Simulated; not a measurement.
**Single-point calculation, with input and output: Ga2O**

The run: single-point calculation of Ga2O (P-3m1, 6 atoms in the cell). Method and program: DFT PBEsol, scalar-relativistic, plane waves, PAW, no spin polarisation.

It belongs to a series of runs on one base structure; here: states by energy: transport at constant relaxation time.

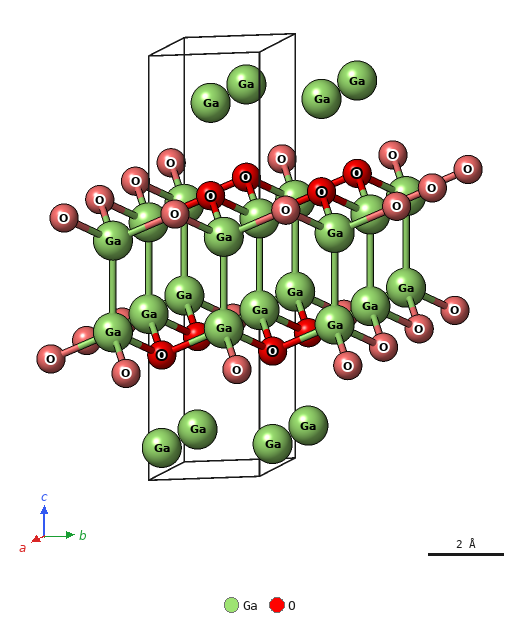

**Figure 1.** The structure as given in the input (ball-and-stick view of the cell of the calculation, repeated 2 × 2 × 1, seen slightly off an axis; neighbours outside the cell are drawn fainter).

The input
```yaml
crystal:
  lattice:
    - [3.0335864241, 0.0, 0.0]
    - [-1.5167932121, 2.6271629079, 0.0]
    - [0.0, 0.0, 11.5442490295]
  atoms:
    - { symbol: Ga, position: [0.0, 0.0, 0.3920564379] }
    - { symbol: Ga, position: [0.0, 0.0, 0.6079435621] }
    - { symbol: Ga, position: [0.6666666667, 0.3333333333, 0.1020928434] }
    - { symbol: Ga, position: [0.3333333333, 0.6666666667, 0.8979071566] }
    - { symbol: O, position: [0.6666666667, 0.3333333333, 0.3209850998] }
    - { symbol: O, position: [0.3333333333, 0.6666666667, 0.6790149002] }
basis:
  ecutwfc: 420
kpoints:
  mp_grid: { grid: [12, 12, 4] }
hamiltonian:
  xc: pbesol
scf:
  occupations: { method: fermi_dirac, width: 0.15 }
output:
  eigenvalues: true
  states_by_energy: {}
checkpoint:
  read: start.run
  write: ck
  compress: false
  write_wavefunctions: false
  write_every: 100000
```

Launched with:
```bash
dft run input.yaml --threads 2 --pin off --max-ram 7168MiB --backend cpu --events-out ev --progress --plain --runs-dir out
```

What the program printed
```
Warning: checkpoint.read: basis.xc_grid differs: saved 2, current 1 (points along each axis for each point of the dense box; where the key is left out runs that use forces, runs that use the stress, dielectric runs by a finite field, finite-displacement phonons, runs of phonons.displacement_patterns under a GGA or a meta-GGA, phonons by method: dfpt, dielectric runs by the response, runs on support functions, runs on PAW files under a meta-GGA or a hybrid on one, runs at kind: all_electron or under a hybrid on a GGA, runs under a text's formulas of a gradient, and runs on PAW files that evaluate rPW86 or Becke's exchange or LYP's correlation can take a finer level, which can go by the root key accuracy; a number is taken as typed: the saved number, typed, holds this deck to the state's level, where the deck is accepted there); the SCF iterates at this deck's level from the saved density; a trajectory continued from that state goes on on another energy surface; basis.xc_grid: 2, typed and accepted, keeps it on the saved one
band count auto-derived: 40 (N_el = 64.0; filled up to band 32; 39 by the electrons, moments and atoms)
Engine: dft, x86_64-unknown-linux-gnu
Pseudopotentials: kind: paw
Pseudopotential: Ga, paw, valence charge 13, recommended cutoff 420 eV (normal), Ga.paw
Pseudopotential: O, paw, valence charge 6, recommended cutoff 420 eV (normal), O.paw
Functional definition: PBEsol
  exchange = pbesol_x
  correlation = pbesol_c
Crystal: 6 atoms, lattice volume = 92.004 Å³
Basis set: ecut = 420 eV, 1791 PW (Γ)
Bands: 40, of which v1, the nominal top of the filled ones, is band 32 counted from 1 (31 counted from 0)
Symmetry: 12 space group operations
Space group: P-3m1 (ITA 164), of the structure as read, at distance tolerance 4.5e-5 Å
k-points: 69 of 576
Non-local potential: Ga, projectors of the file, l = 0: 2, l = 1: 2, l = 2: 3, l = 3: 1
Non-local potential: O, projectors of the file, l = 0: 2, l = 1: 2, l = 2: 1
PAW form: soft (Blöchl's): semilocal exchange-correlation on the pseudo side does not see the compensation charge
PAW frozen core: Ga, regenerated for the run's functional, and the local potential with it (the file was generated under x = pbe(κ = 0.804, μ = 0.2195149727645171), c = pbe(β = 0.06672455060314922))
PAW frozen core: O, regenerated for the run's functional, and the local potential with it (the file was generated under x = pbe(κ = 0.804, μ = 0.2195149727645171), c = pbe(β = 0.06672455060314922))
PAW one-centre angular grid: Ga, 590 points (default); XC on 64 Gauss nodes
PAW one-centre angular grid: O, 110 points (default); XC on 64 Gauss nodes
Initial density: read from a saved state, or passed on in memory by an earlier SCF of this step, an earlier step, the calling program or the single point that the run made first
Initial wavefunctions: pseudopotential atomic-orbital guess
Functional: x = pbesol(κ = 0.804, μ = 0.12345679012345678), c = pbesol(β = 0.046)
iter 1 solved again at ethr=8.36e-8 eV; its pass at ethr=3.10e-3 eV (dr2=5.35e-5 eV) is discarded
SCF iter   1: F=—  HF=-16094.740077 eV  |F-HF|=—  |Δ(HF+E_count)|=         —  Δρ=3.08e-7  dr2=4.54e-11  ethr=8.36e-8  ⟨swp⟩=3.0  Hψ=17171  notcnv=0
eigensolver tolerance schedule: the retry pair's looser diagonalisation over-reported the residual by 1178667.81 of it (diagonalisation noise at an unbounded share of the residual, at the tolerance the schedule requests for it); recorded, not acted on — ethr = c·dr2/N_el stays at c = 1.0e-1
preconditioner: auto → Kerker (q_TF=auto, 2.568 Å⁻¹)  [metal: Δε(μ)=0.060 eV  Ē_g=16.500 eV  σ=0.150 eV  W_gap=0.10  n_scr=26 (ndim 8)  ℏωp=31.0 eV  f_vac=0.007  D(μ)=1.42/eV (n_scr^D=6)]
SCF iter   2: F=-16094.740077 eV  HF=-16094.740077 eV  |F-HF|=5.46e-12  |Δ(HF+E_count)|=   1.28e-8  Δρ=2.11e-7  dr2=2.83e-11  ethr=1.00e-12  ⟨swp⟩=6.4  Hψ=10578  notcnv=0
SCF 1 converged in 2 iterations: F = -16094.740077 eV  dr2 = 2.83e-11
  greatest PAW one-centre occupation: 0.996 electrons in one spin orbital (limit 2), on the Ga atom at site 1 (counted from 0), in its partial waves of l = 2
NSCF: frozen V_eff on 8 k-points
SCF converged after 2 iterations
Free energy (F): -16094.740077 eV
Harris-Foulkes:  -16094.740077 eV  (|F-HF|=5.46e-12)
Internal energy: -16094.631608 eV  (E = F + TS)
E sigma→0 (E₀):  -16094.685842 eV
Entropy (-TS):   -0.108469 eV (-18.078 meV/atom)
Fermi energy:    9.618657 eV
--- Per-component energies (eV) ---
  E_band       = -200.047260
  E_kinetic    = 809.514226
  E_local      = -8434.945886  (includes V_loc(G=0)·N_el)
  E_nonlocal   = 1800.651398
  E_hartree    = 3877.975542
  E_xc         = -418.912073
  E_vxc        = -417.949456  (∫ρ·V_xc dr)
  E_paw        = -8100.673187  (= ΣΔE_a)
  E_vpaw       = -1713.272896  (= ΣTr[D̂ρ^β])
  E_aug_tail   = 0.004482  (compensation charges beyond the density's cutoff)
  E_ewald      = -5631.768597
  E_core_change = 3.522487  (= ΣΔE_core)
  E_smearing   = -0.108469  (= −TS)
  E_closure    = -0.000000  (closes the sum)
  Σ components = -16094.740077   (vs F -16094.740077, Δ=0.00e0)
--- Band table (eV; the first three rows and the last of 69) ---
  k-point 0: bands = ["-11.9107", "-11.8538", "-6.6617", "-6.6617", "-6.6518", "-6.6518", "-6.6184", "-6.4018", "-6.4018", "-6.2740", "-6.2740", "-6.2683", "-5.4110", "-5.3594", "-5.3108", "-5.3108", "-5.3043", "-5.3043", "-5.2351", "-5.2351", "-5.1741", "-5.1741", "-0.7792", "0.0569", "1.5890", "3.9774", "4.9345", "4.9345", "4.9596", "4.9596", "5.2238", "8.6569", "9.2535", "11.9451", "14.8063", "16.7379", "17.8847", "17.8847", "19.3262", "19.3262"]
  k-point 1: bands = ["-11.9106", "-11.8539", "-6.6617", "-6.6617", "-6.6518", "-6.6518", "-6.6183", "-6.4018", "-6.4018", "-6.2739", "-6.2739", "-6.2686", "-5.4121", "-5.3582", "-5.3108", "-5.3108", "-5.3043", "-5.3043", "-5.2351", "-5.2351", "-5.1741", "-5.1741", "-0.7066", "-0.1222", "1.9064", "3.4387", "4.9344", "4.9344", "4.9596", "4.9596", "5.7714", "7.9997", "9.8439", "11.7039", "15.1005", "16.4455", "17.8831", "17.8831", "19.3394", "19.3394"]
  k-point 2: bands = ["-11.9105", "-11.8540", "-6.6617", "-6.6617", "-6.6518", "-6.6518", "-6.6182", "-6.4018", "-6.4018", "-6.2739", "-6.2739", "-6.2688", "-5.4131", "-5.3570", "-5.3108", "-5.3108", "-5.3043", "-5.3043", "-5.2351", "-5.2351", "-5.1741", "-5.1741", "-0.5716", "-0.3428", "2.5189", "2.7065", "4.9345", "4.9345", "4.9598", "4.9598", "6.3518", "7.4080", "10.2919", "11.3951", "15.6370", "15.9067", "17.8815", "17.8815", "19.3534", "19.3534"]
  k-point 68: bands = ["-11.1800", "-11.1800", "-6.5852", "-6.5852", "-6.5351", "-6.4083", "-6.4083", "-6.3772", "-6.3772", "-6.1518", "-5.7380", "-5.7380", "-5.3938", "-5.3576", "-5.3576", "-5.2463", "-5.2463", "-5.2411", "-5.2223", "-5.1980", "-5.1702", "-5.1702", "0.5450", "0.9878", "1.9815", "1.9815", "3.7211", "3.7211", "6.5938", "6.5938", "6.7191", "8.1009", "10.0394", "10.0394", "10.6846", "10.9128", "10.9128", "13.3749", "14.8984", "14.8984"]
```

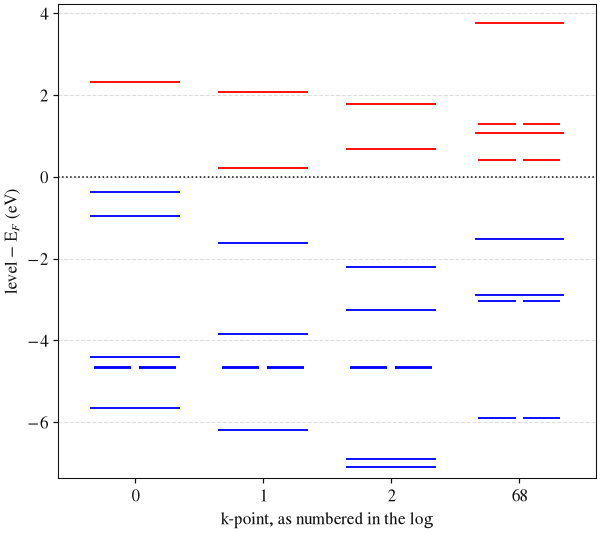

**Figure 2.** Kohn–Sham levels near the Fermi level (dotted) at the few k-points that the log prints; levels within 0.02 eV of each other stand side by side. The system is metallic on the full mesh.

Key numbers

- outcome: converged
- space group (tolerance 0.01 Å): P-3m1 (164)
- electrons treated: 64
- free energy: −16094.7401 eV
- Fermi energy: 9.619 eV
- gap on the k-point mesh: none (metallic)
- hardware: 2 threads of Intel Xeon (Granite Rapids), 192 GiB of memory available, shared host
- wall time: 9.6 min (CPU time 18 min)
- peak memory: 1.6 GiB

Results for this metal are sensitive to the k-point mesh.
